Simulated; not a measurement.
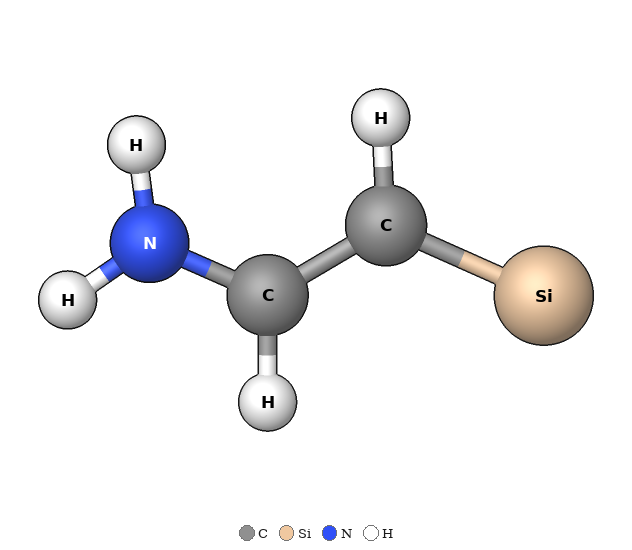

State: charge +1, singlet. Computed geometry: PBE0-D4/def2-TZVP optimisation. No frequency run is at hand to confirm it as a minimum.

What does the picture show?

The species is C₂H₄NSi⁺. This geometry has Cs symmetry. All atoms lie on one plane. Coordination: 2 C trigonal planar; 1 N trigonal planar.

The PBE0-D4/def2-TZVP run behind this (8 atoms in its input) took 2.3 min on 2 threads of Arm Neoverse V1. The host was shared with other jobs. The program was a development build.
